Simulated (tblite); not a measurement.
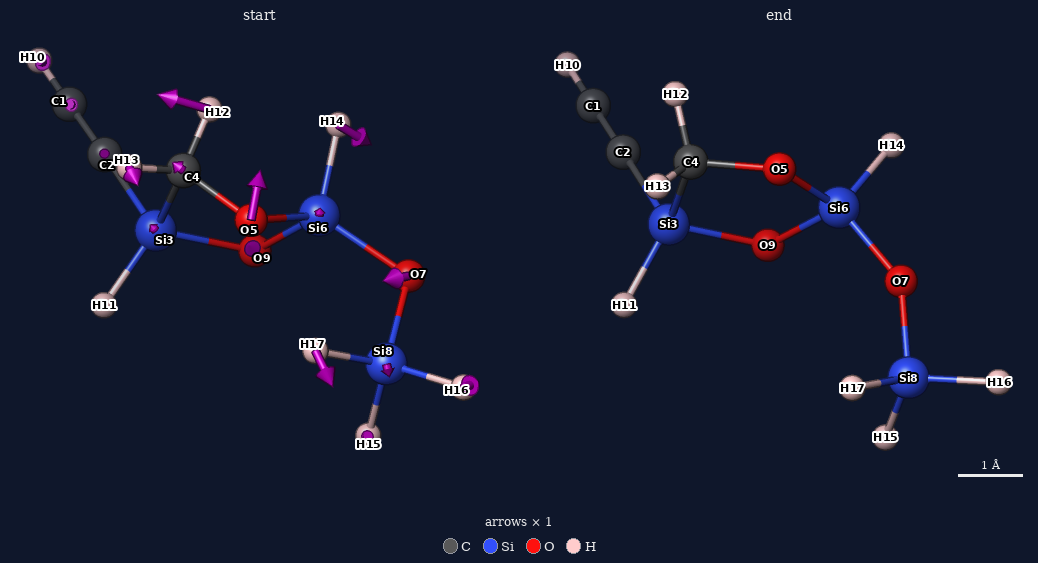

The structure of C$_{3}$H$_{8}$O$_{3}$Si$_{3}$ before (left) and after (right) a relaxation, at one scale. The purple arrows give the displacements, at their true length.

A ball-and-stick model, seen from a free direction.

Theory: GFN2-xTB geometry optimisation, gas phase in tblite. 

Question: Summarise the run.

Answer: The largest move after the best rigid fit is that of H12, 0.92 Å. By element the largest moves are H 0.92 Å, O 0.82 Å, C 0.24 Å, Si 0.22 Å. Among the contacts that change: Si6–O7 1.704 → 1.604 Å, O5–Si6 1.717 → 1.621 Å, O7–Si8 1.718 → 1.625 Å, Si6–O9 1.731 → 1.643 Å. Bond angles that change, for instance: Si6–O7–Si8 110.2° → 146.7°, C4–O5–Si6 101.6° → 117.8°, Si3–O9–Si6 102.2° → 116.0°. Among other motions, torsion angles change about C4–O5 by about 50°, O5–Si6 by about 45°, Si6–O7 by about 40°. The energy falls by 36.5 kcal/mol in 105 geometry steps. Cost: 1.7 s on 1 thread of Arm Neoverse N1, on a shared host.
